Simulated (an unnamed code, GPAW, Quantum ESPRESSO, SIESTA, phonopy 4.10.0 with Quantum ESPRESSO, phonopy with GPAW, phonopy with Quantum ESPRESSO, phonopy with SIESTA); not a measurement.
## AgBiS3 (Pm-3m): frozen phonons in the unit cell

Wanted: relaxed cell and Γ modes of AgBiS3 (Pm-3m), from more than one program.

Calculated with Quantum ESPRESSO 7.5; DFT LDA, scalar-relativistic, plane waves, JTH PAW pseudopotentials (first level).

The structure was built from a prototype and need not be the compound's stable phase.

## Step 1: Starting point

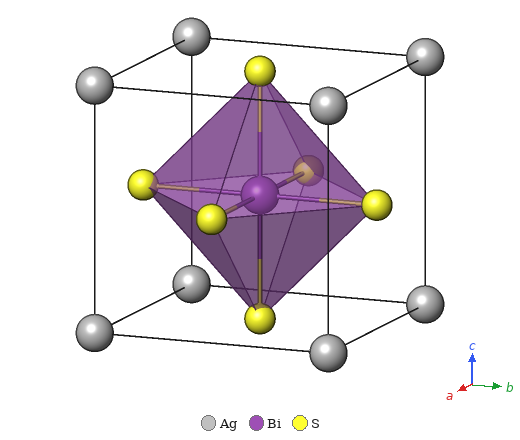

Start, viewed slightly off an axis; silver light grey, bismuth purple, sulfur yellow. Some periodic images of atoms are drawn too.

## Step 2: A probe with smearing

A cheap run with smearing and empty bands tells whether the crystal has a gap, which sets the smearing width and the k meshes later on.

This step: DFT LDA, scalar-relativistic, plane waves, PAW; PAW set soft_1 (unnamed code).

File input.yaml:

```yaml
crystal:
  lattice:
    - [5.096, 0.0, 0.0]
    - [0.0, 5.096, 0.0]
    - [0.0, 0.0, 5.096]
  atoms:
    - { symbol: Ag, position: [0.0, 0.0, 0.0] }
    - { symbol: Bi, position: [0.5, 0.5, 0.5] }
    - { symbol: S, position: [0.5, 0.5, 0.0] }
    - { symbol: S, position: [0.5, 0.0, 0.5] }
    - { symbol: S, position: [0.0, 0.5, 0.5] }
kpoints:
  mp_grid: { grid: [4, 4, 4] }
hamiltonian:
  xc: lda
  pseudopotentials: { kind: paw, paw: { folder: soft_1 }, xc_functional: pbe }
scf:
  occupations: { method: gaussian, width: 0.1 }
output:
  forces: true
  stress: true
  eigenvalues: true
```

Run with:

```console
> dft run input.yaml --threads 4 --pin off --max-ram 9216MiB --backend cpu --events-out ev --progress --plain --runs-dir out
```

Numbers of over 12 decimals in the logs are rounded to 6 here.

Output:

```text
Engine: dft, aarch64-unknown-linux-gnu
Pseudopotentials: kind: paw
Pseudopotential: Ag, paw, valence charge 19, recommended cutoff 420 eV (normal), soft_1/Ag.paw
Pseudopotential: Bi, paw, valence charge 15, recommended cutoff 420 eV (normal), soft_1/Bi.paw
Pseudopotential: S, paw, valence charge 6, recommended cutoff 420 eV (normal), soft_1/S.paw
Functional definition: SPW92
  exchange = slater_x
  correlation = pw_c
Crystal: 5 atoms, lattice volume = 132.339 Å³
Basis set: ecut = 420 eV, 2553 PW (Γ)
Bands: 32, of which v1, the nominal top of the filled ones, is band 26 counted from 1 (25 counted from 0)
Symmetry: 48 space group operations
Space group: Pm-3m (ITA 221), of the structure as read, at distance tolerance 5.1e-5 Å
k-points: 10 of 64
Non-local potential: Ag, projectors of the file, l = 0: 3, l = 1: 2, l = 2: 2, l = 3: 1
Non-local potential: Bi, projectors of the file, l = 0: 2, l = 1: 2, l = 2: 2, l = 3: 1
[...]
--- Forces (eV/Å), atoms counted from 1 ---
  atom   1  Ag     0.00000000     0.00000000     0.00000000
  atom   2  Bi     0.00000000    -0.00000000     0.00000000
  atom   3  S     -0.00000000    -0.00000000     0.00000000
  atom   4  S     -0.00000000    -0.00000000     0.00000000
  atom   5  S      0.00000000     0.00000000    -0.00000000
  max |Σ_I F_I| component: 2.68e-29 eV/Å
--- Stress (GPa, compression-positive) ---
       -1.597004       0.000000       0.000000
        0.000000      -1.597004       0.000000
        0.000000       0.000000      -1.597004
  P = ⅓ Tr σ = -1.5970 GPa (-15.970 kbar)
--- Band table (eV; the first three rows and the last of 10) ---
  k-point 0: bands = [... 22 lower, 4.8072, 4.8072, 4.9131, 4.9131, 4.9131, 6.2254, 11.8701, 11.8701, ... 1 higher]
  k-point 1: bands = [... 22 lower, 4.5838, 4.5838, 4.8994, 4.9965, 4.9965, 7.2628, 11.0062, 11.9147, ... 1 higher]
  k-point 2: bands = [... 22 lower, 4.3208, 4.8878, 5.1163, 5.1163, 5.7772, 7.2514, 9.6340, 10.0625, ... 1 higher]
  k-point 9: bands = [... 22 lower, 4.5396, 5.9764, 5.9764, 5.9764, 6.2980, 7.2832, 7.2832, 7.2832, ... 1 higher]
[key lines of the parts left out:]
SCF converged after 7 iterations
Free energy (F): -22150.811755 eV
Fermi energy:    5.528406 eV
```

The job ended after 0.8 s (4 threads of Arm Neoverse V2, shared host; peak memory 0.4 GiB).

Numbers from this step:

| Property | Result |
| --- | --- |
| pressure | -1.597 GPa |
| volume per atom | 26.47 Å³ |
| gap on the k-mesh | 0 eV |

No gap opens on this mesh, so smearing is kept; the start stands at -1.6 GPa.

## Step 3: The level's own cell, Quantum ESPRESSO LDA

A level has its own equilibrium cell, which is sought here; levels that aren't relaxed below take the first one's cell. Plane waves with JTH PAW potentials: the basis doesn't move with the atoms and converges with the cutoff.

This step: DFT LDA, scalar-relativistic, plane waves, JTH PAW pseudopotentials (Quantum ESPRESSO 7.5).

File relax.py:

```python
import os
import numpy as np
from ase.io import read, write
from ase.calculators.espresso import Espresso, EspressoProfile
from ase.constraints import FixSymmetry
from ase.optimize import BFGS
from ase.filters import FrechetCellFilter

def calculator(label):
    return Espresso(profile=EspressoProfile(command='mpirun -n 4 pw.x -nk 4', pseudo_dir=os.path.abspath('pseudo')), directory=label,
                    pseudopotentials={'Ag': 'Ag.upf', 'Bi': 'Bi.upf', 'S': 'S.upf'}, kpts=(8, 8, 8),
                    input_data=dict(ecutwfc=54.0, ecutrho=270.0, occupations='smearing', smearing='fd', degauss=0.00735, conv_thr=1e-10,
                                    mixing_beta=0.7, electron_maxstep=200, tprnfor=True, tstress=True))

atoms = read('POSCAR')
atoms.set_constraint(FixSymmetry(atoms, symprec=1e-3))
atoms.calc = calculator('relax')
opt = BFGS(FrechetCellFilter(atoms), trajectory='relax.traj')
if not opt.run(fmax=0.002, steps=80):
    raise RuntimeError('relaxation not converged')
print('cell', atoms.cell.cellpar().round(4), 'volume per atom', round(atoms.get_volume() / len(atoms), 4))
```

File POSCAR:

```
Ag Bi S 
 1.0000000000000000
     5.0960000000000001    0.0000000000000000    0.0000000000000000
     0.0000000000000000    5.0960000000000001    0.0000000000000000
     0.0000000000000000    0.0000000000000000    5.0960000000000001
 Ag  Bi  S  
   1   1   3
Direct
  0.0000000000000000  0.0000000000000000  0.0000000000000000
  0.5000000000000000  0.5000000000000000  0.5000000000000000
  0.5000000000000000  0.5000000000000000  0.0000000000000000
  0.5000000000000000  0.0000000000000000  0.5000000000000000
  0.0000000000000000  0.5000000000000000  0.5000000000000000
```

Run with:

```console
> python relax.py
```

Output:

```text
[clock times left out]
Step          Energy          fmax
BFGS:    0   -19323.865011        0.120658
BFGS:    1   -19323.865446        0.112546
BFGS:    2   -19323.867936        0.001579
cell [ 5.0699  5.0699  5.0699 90.     90.     90.    ] volume per atom 26.0638
```

Relaxation path:

```tsv
step	energy less that of the first step (eV)	volume (Å³)
1	0.0000	132.34
2	-0.0004	132.20
3	-0.0029	130.32
```

```tsv
conventional cell, symmetrised	before	after	change
a (Å)	5.096	5.070	-0.5 %
b (Å)	5.096	5.070	-0.5 %
c (Å)	5.096	5.070	-0.5 %
volume (Å³/atom)	26.47	26.06	-1.5 %
```

Final coordinates:

```cif
data_structure
_symmetry_space_group_name_H-M 'P 1'
_symmetry_Int_Tables_number 1
_cell_length_a 5.0699
_cell_length_b 5.0699
_cell_length_c 5.0699
_cell_angle_alpha 90.000
_cell_angle_beta 90.000
_cell_angle_gamma 90.000
_cell_volume 130.32
loop_
_atom_site_label
_atom_site_type_symbol
_atom_site_fract_x
_atom_site_fract_y
_atom_site_fract_z
_atom_site_occupancy
Ag1 Ag 0.00000 0.00000 0.00000 1
Bi2 Bi 0.50000 0.50000 0.50000 1
S3 S 0.50000 0.50000 0.00000 1
S4 S 0.50000 0.00000 0.50000 1
S5 S 0.00000 0.50000 0.50000 1
```

Numbers from this step:

```
volume per atom : 26.06 Å³
```

The cutoff is raised for this step, since the stress converges more slowly than the forces and a low one would shrink the cell.

## Step 4: Forces on displaced atoms, Quantum ESPRESSO LDA (own cell)

At the zone centre all cells move alike, so single atoms of the unit cell are moved, by 0.01 Å along the few directions that symmetry leaves unlike.

File forces.py:

```python
import os
import numpy as np
from ase.io import read, write
from ase.calculators.espresso import Espresso, EspressoProfile
from glob import glob

def calculator(label):
    return Espresso(profile=EspressoProfile(command='mpirun -n 4 pw.x -nk 4', pseudo_dir=os.path.abspath('pseudo')), directory=label,
                    pseudopotentials={'Ag': 'Ag.upf', 'Bi': 'Bi.upf', 'S': 'S.upf'}, kpts=(8, 8, 8),
                    input_data=dict(ecutwfc=40.0, ecutrho=200.0, occupations='smearing', smearing='fd', degauss=0.00735, conv_thr=1e-10,
                                    mixing_beta=0.7, electron_maxstep=200, tprnfor=True, tstress=False))

forces = []
for name in sorted(glob('POSCAR-*')):
    atoms = read(name, format='vasp')
    atoms.calc = calculator(name.replace('POSCAR', 'disp'))
    forces.append(atoms.get_forces())
    print(name, 'energy', round(atoms.get_potential_energy(), 6), 'eV  largest force', round(float(abs(forces[-1]).max()), 5), 'eV/A', flush=True)
np.save('forces.npy', np.array(forces))
```

File POSCAR:

```
Ag Bi S 
 1.0000000000000000
     5.0699357000000012    0.0000000000000000    0.0000000000000000
     0.0000000000000000    5.0699357000000012    0.0000000000000000
     0.0000000000000000    0.0000000000000000    5.0699357000000012
 Ag  Bi  S  
   1   1   3
Direct
  0.0000000000000000  0.0000000000000000  0.0000000000000000
  0.5000000000000000  0.5000000000000000  0.5000000000000000
  0.5000000000000000  0.5000000000000000  0.0000000000000000
  0.5000000000000000  0.0000000000000000  0.5000000000000000
  0.0000000000000000  0.5000000000000000  0.5000000000000000
```

File displace.py:

```python
import phonopy
from phonopy.interface.calculator import read_crystal_structure, write_supercells_with_displacements

cell, info = read_crystal_structure('POSCAR', interface_mode='vasp')
ph = phonopy.Phonopy(cell, supercell_matrix=[1, 1, 1], primitive_matrix='P')
ph.generate_displacements(distance=0.01)
write_supercells_with_displacements('vasp', ph.supercell, ph.supercells_with_displacements)
ph.save('phonopy_disp.yaml')
print(len(ph.supercells_with_displacements), 'displaced supercells of', len(ph.supercell), 'atoms')
```

Run with:

```console
> python displace.py
> python forces.py
```

Output:

```text
POSCAR-001 energy -19323.83257 eV  largest force 0.01735 eV/A
POSCAR-002 energy -19323.832182 eV  largest force 0.08505 eV/A
POSCAR-003 energy -19323.832278 eV  largest force 0.07046 eV/A
```

The largest force components lie between 0.017 and 0.085 eV/Å. The forces are taken at 40 Ry, well under the cutoff of the relaxation, so they carry a larger basis error.

## Step 5: Force constants by phonopy, Quantum ESPRESSO LDA (own cell)

Forces over shifts give the constants, symmetry fills in the rest, and the drift of the forces is removed so that the acoustic modes vanish at Γ.

File phonons.py:

```python
import numpy as np
import phonopy

ph = phonopy.load('phonopy_disp.yaml', produce_fc=False, is_nac=False)
f = np.load('forces.npy')
ph.forces = f - f.mean(axis=1, keepdims=True)
ph.produce_force_constants()
ph.symmetrize_force_constants()
ph.run_qpoints([[0, 0, 0]])
print('THz', np.round(ph.qpoints.frequencies[0], 3))
ph.set_irreps([0, 0, 0], degeneracy_tolerance=0.05)
ph.show_irreps()
```

Run with:

```console
> python phonons.py
```

Output:

```text
THz [-3.993 -3.993 -3.993 -3.78  -3.78  -3.78  -1.433 -1.433 -1.433 -0.
  0.     0.     9.229  9.229  9.229]

-------------------------------
  Irreducible representations
-------------------------------
q-point: [0. 0. 0.]
Point group: m-3m
Point group at q-point: m-3m

Original rotation matrices:

     1         2         3         4         5         6
 --------  --------  --------  --------  --------  --------
  1  0  0  -1  0  0   0 -1  0   0  1  0  -1  0  0   1  0  0
  0  1  0   0 -1  0   1  0  0  -1  0  0   0 -1  0   0  1  0
  0  0  1   0  0 -1   0  0  1   0  0 -1   0  0  1   0  0 -1

     7         8         9        10        11        12
 --------  --------  --------  --------  --------  --------
  0  1  0   0 -1  0   1  0  0  -1  0  0   0 -1  0   0  1  0
 -1  0  0   1  0  0   0 -1  0   0  1  0  -1  0  0   1  0  0
  0  0  1   0  0 -1   0  0 -1   0  0  1   0  0 -1   0  0  1

    13        14        15        16        17        18
 --------  --------  --------  --------  --------  --------
 -1  0  0   1  0  0   0  1  0   0 -1  0   0  0  1   0  0 -1
  0  1  0   0 -1  0   1  0  0  -1  0  0   1  0  0  -1  0  0
  0  0 -1   0  0  1   0  0 -1   0  0  1   0  1  0   0 -1  0

    19        20        21        22        23        24
 --------  --------  --------  --------  --------  --------
  0  0  1   0  0 -1   0  0  1   0  0 -1   0  0  1   0  0 -1
  0 -1  0   0  1  0  -1  0  0   1  0  0   0  1  0   0 -1  0
  1  0  0  -1  0  0   0 -1  0   0  1  0  -1  0  0   1  0  0

    25        26        27        28        29        30
 --------  --------  --------  --------  --------  --------
  0  0 -1   0  0  1   0  0 -1   0  0  1   0  0 -1   0  0  1
  1  0  0  -1  0  0   0 -1  0   0  1  0  -1  0  0   1  0  0
  0 -1  0   0  1  0  -1  0  0   1  0  0   0  1  0   0 -1  0

    31        32        33        34        35        36
 --------  --------  --------  --------  --------  --------
  0  0 -1   0  0  1   0  1  0   0 -1  0   1  0  0  -1  0  0
[...]
37        38        39        40        41        42
 --------  --------  --------  --------  --------  --------
[...]
43        44        45        46        47        48
 --------  --------  --------  --------  --------  --------
[...]
Transformation matrix:

 1.000  0.000  0.000
 0.000  1.000  0.000
 0.000  0.000  1.000

Rotation matrices after transformation matrix:

     E         i        C4        S4       C4^2       sgh
 --------  --------  --------  --------  --------  --------
[...]
C4        S4       C4^2       sgh       C2        sgd
 --------  --------  --------  --------  --------  --------
[...]
C4^2       sgh       C2        sgd       C3        S6
 --------  --------  --------  --------  --------  --------
[...]
C2        sgd       C3        S6        C4        S4
 --------  --------  --------  --------  --------  --------
[...]
C3        S6        C2        sgd       C3        S6
 --------  --------  --------  --------  --------  --------
[...]
C4        S4        C3        S6        C4        S4
 --------  --------  --------  --------  --------  --------
[...]
0  1  0   0 -1  0   0  0  1   0  0 -1   0  0  1   0  0 -1
  1  0  0  -1  0  0   1  0  0  -1  0  0   0 -1  0   0  1  0

    C3        S6        C2        sgd       C3        S6
 --------  --------  --------  --------  --------  --------
  0 -1  0   0  1  0  -1  0  0   1  0  0   0 -1  0   0  1  0
  0  0  1   0  0 -1   0  0  1   0  0 -1   0  0 -1   0  0  1
 -1  0  0   1  0  0   0  1  0   0 -1  0   1  0  0  -1  0  0

    C2        sgd       C3        S6        C4        S4
 --------  --------  --------  --------  --------  --------
 -1  0  0   1  0  0   0  1  0   0 -1  0   1  0  0  -1  0  0
  0  0 -1   0  0  1   0  0 -1   0  0  1   0  0 -1   0  0  1
  0 -1  0   0  1  0  -1  0  0   1  0  0   0  1  0   0 -1  0

Character table:

  1 (  -3.993): T1u
    ( 3,   0.0) ( 3, 180.0) ( 1,   0.0) ( 1, 180.0) ( 1, 180.0) ( 1,   0.0)
    ( 1,   0.0) ( 1, 180.0) ( 1, 180.0) ( 1,   0.0) ( 1, 180.0) ( 1,   0.0)
    ( 1, 180.0) ( 1,   0.0) ( 1, 180.0) ( 1,   0.0) ( 0,   0.0) ( 0,   0.0)
    ( 1, 180.0) ( 1,   0.0) ( 0,   0.0) ( 0,   0.0) ( 1,   0.0) ( 1, 180.0)
    ( 0,   0.0) ( 0,   0.0) ( 1, 180.0) ( 1,   0.0) ( 0,   0.0) ( 0,   0.0)
    ( 1,   0.0) ( 1, 180.0) ( 0,   0.0) ( 0,   0.0) ( 1,   0.0) ( 1, 180.0)
    ( 0,   0.0) ( 0,   0.0) ( 1, 180.0) ( 1,   0.0) ( 0,   0.0) ( 0,   0.0)
    ( 1, 180.0) ( 1,   0.0) ( 0,   0.0) ( 0,   0.0) ( 1,   0.0) ( 1, 180.0)

  4 (  -3.780): T2u
    ( 3,   0.0) ( 3, 180.0) ( 1, 180.0) ( 1,   0.0) ( 1, 180.0) ( 1,   0.0)
    ( 1, 180.0) ( 1,   0.0) ( 1, 180.0) ( 1,   0.0) ( 1,   0.0) ( 1, 180.0)
    ( 1, 180.0) ( 1,   0.0) ( 1,   0.0) ( 1, 180.0) ( 0,   0.0) ( 0,   0.0)
    ( 1,   0.0) ( 1, 180.0) ( 0,   0.0) ( 0,   0.0) ( 1, 180.0) ( 1,   0.0)
    ( 0,   0.0) ( 0,   0.0) ( 1,   0.0) ( 1, 180.0) ( 0,   0.0) ( 0,   0.0)
    ( 1, 180.0) ( 1,   0.0) ( 0,   0.0) ( 0,   0.0) ( 1, 180.0) ( 1,   0.0)
    ( 0,   0.0) ( 0,   0.0) ( 1,   0.0) ( 1, 180.0) ( 0,   0.0) ( 0,   0.0)
    ( 1,   0.0) ( 1, 180.0) ( 0,   0.0) ( 0,   0.0) ( 1, 180.0) ( 1,   0.0)

  7 (  -1.433): T1u
[...]
10 (   0.000): T1u
[...]
13 (   9.229): T1u
    ( 3,   0.0) ( 3, 180.0) ( 1,   0.0) ( 1, 180.0) ( 1, 180.0) ( 1,   0.0)
    ( 1,   0.0) ( 1, 180.0) ( 1, 180.0) ( 1,   0.0) ( 1, 180.0) ( 1,   0.0)
    ( 1, 180.0) ( 1,   0.0) ( 1, 180.0) ( 1,   0.0) ( 0,   0.0) ( 0,   0.0)
    ( 1, 180.0) ( 1,   0.0) ( 0,   0.0) ( 0,   0.0) ( 1,   0.0) ( 1, 180.0)
    ( 0,   0.0) ( 0,   0.0) ( 1, 180.0) ( 1,   0.0) ( 0,   0.0) ( 0,   0.0)
    ( 1,   0.0) ( 1, 180.0) ( 0,   0.0) ( 0,   0.0) ( 1,   0.0) ( 1, 180.0)
    ( 0,   0.0) ( 0,   0.0) ( 1, 180.0) ( 1,   0.0) ( 0,   0.0) ( 0,   0.0)
    ( 1, 180.0) ( 1,   0.0) ( 0,   0.0) ( 0,   0.0) ( 1,   0.0) ( 1, 180.0)
```

Worked out from the results:

| Quantity | Value |
| --- | --- |
| highest optical zone-centre mode (no LO-TO term) | 307.8 cm⁻¹ |
| lowest optical zone-centre mode | -133.2 cm⁻¹ |

No LO-TO term; unit eigenvectors of the mass-weighted matrix. The modes at Γ (shares of kinetic energy by element, %) (negative means imaginary):

```tsv
mode	frequency (cm⁻¹)	symmetry	Ag %	Bi %	S %
1	-133.2	T1u	17	4	79
2	-133.2	T1u	17	4	79
3	-133.2	T1u	17	4	79
4	-126.1	T2u	0	0	100
5	-126.1	T2u	0	0	100
6	-126.1	T2u	0	0	100
7	-47.8	T1u	57	36	8
8	-47.8	T1u	57	36	8
9	-47.8	T1u	56	36	8
10	0.0	T1u	26	51	23
11	0.0	T1u	26	51	23
12	0.0	T1u	26	51	23
13	307.8	T1u	0	10	90
14	307.8	T1u	0	10	90
15	307.8	T1u	0	10	90
```

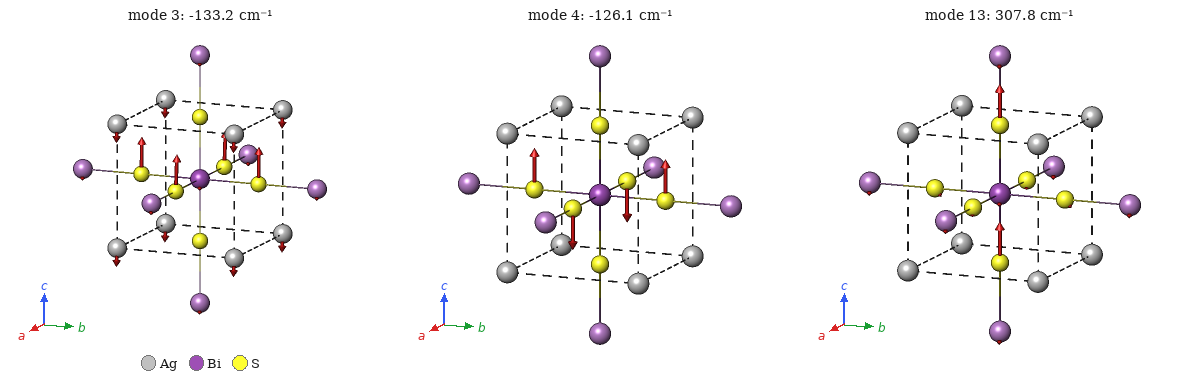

Displacement patterns of modes 3, 4 and 13 at Γ; arrows are exaggerated. Some periodic images of atoms are drawn too.

The lowest optical mode at Γ is imaginary, 133i cm⁻¹.

## Step 6: Relaxing the cell, SIESTA LDA SZP

A level has its own equilibrium cell, which is sought here; levels that aren't relaxed below take the first one's cell. Strictly confined atomic orbitals (SZP) keep the basis small; forces then carry an error of the basis and a ripple from the real-space grid.

This step: DFT LDA, numerical atomic orbitals (SZP), PseudoDojo norm-conserving pseudopotentials converted to PSML (SIESTA 5.4.2).

File relax.py:

```python
import os
import numpy as np
from ase.io import read, write
from ase.units import Rydberg
from ase.calculators.siesta import Siesta
from ase.calculators.siesta.parameters import Species
from ase.constraints import FixSymmetry
from ase.optimize import BFGS
from ase.filters import FrechetCellFilter

def calculator(label):
    return Siesta(label='siesta', directory=label, command='mpirun -n 4 siesta < PREFIX.fdf > PREFIX.out', xc='PW92', basis_set='SZP',
                  energy_shift=0.002 * Rydberg, mesh_cutoff=800 * Rydberg, spin='non-polarized', pseudo_path=os.path.abspath('pseudo'), symlink_pseudos=True,
                  species=[Species(symbol=e, basis_set='SZP', pseudopotential=e + '.psml') for e in ['Ag', 'Bi', 'S']],
                  fdf_arguments={'kgrid.MonkhorstPack': ['8 0 0 0.0', '0 8 0 0.0', '0 0 8 0.0'], 'SCF.DM.Tolerance': 1e-6, 'MaxSCFIterations': 200, 'SCF.MustConverge': True,
                                 'ElectronicTemperature': '0.1 eV', 'SCF.Mixer.Weight': 0.2, 'SCF.Mixer.History': 8, 'Diag.ParallelOverK': True,
                                 'Grid.CellSampling': ['0.5 0.5 0.0', '0.5 0.0 0.5', '0.0 0.5 0.5']})

atoms = read('POSCAR')
atoms.set_constraint(FixSymmetry(atoms, symprec=1e-3))
atoms.calc = calculator('relax')
opt = BFGS(FrechetCellFilter(atoms), trajectory='relax.traj')
if not opt.run(fmax=0.002, steps=80):
    raise RuntimeError('relaxation not converged')
print('cell', atoms.cell.cellpar().round(4), 'volume per atom', round(atoms.get_volume() / len(atoms), 4))
```

POSCAR is that of step 4.

Run with:

```console
> python relax.py
```

Output:

```text
[clock times left out]
Step          Energy          fmax
BFGS:    0    -7342.673572        0.712475
BFGS:    1    -7342.694454        0.656762
BFGS:    2    -7342.821587        0.069106
BFGS:    3    -7342.823171        0.006787
BFGS:    4    -7342.823184        0.000099
cell [ 5.22  5.22  5.22 90.   90.   90.  ] volume per atom 28.4467
```

The steps of the relaxation:

```tsv
step	energy less that of the first step (eV)	volume (Å³)
1	0.0000	130.32
2	-0.0209	131.12
3	-0.1480	140.90
4	-0.1496	142.10
5	-0.1496	142.23
```

```tsv
conventional cell, symmetrised	before	after	change
a (Å)	5.070	5.220	+3.0 %
b (Å)	5.070	5.220	+3.0 %
c (Å)	5.070	5.220	+3.0 %
volume (Å³/atom)	26.06	28.45	+9.1 %
```

The relaxed structure:

```
Ag Bi S
1.0
     5.21996    0.00000    0.00000
     0.00000    5.21996    0.00000
     0.00000    0.00000    5.21996
Ag Bi S
1 1 3
Direct
  0.00000 0.00000 0.00000
  0.50000 0.50000 0.50000
  0.50000 0.50000 0.00000
  0.50000 0.00000 0.50000
  0.00000 0.50000 0.50000
```

Numbers from this step:

- volume per atom: 28.45 Å³

Its volume is 9.1 % above that of the first level, more than one functional should allow: the basis or the potentials of one of the two are at fault.

(Continued in part 2 of 2.)

[Host names and launcher messages were left out of these logs when they were recorded.]

[Logs are printed without paths, hosts, clocks, repeated set-up lines and the standing remarks that a program may print on its own settings, such as how far it seeks lower states.]

[Hosts, paths, dates, database ids (printed as entryN), source tags and the programs' standing remarks are cut or masked in the printed files.]
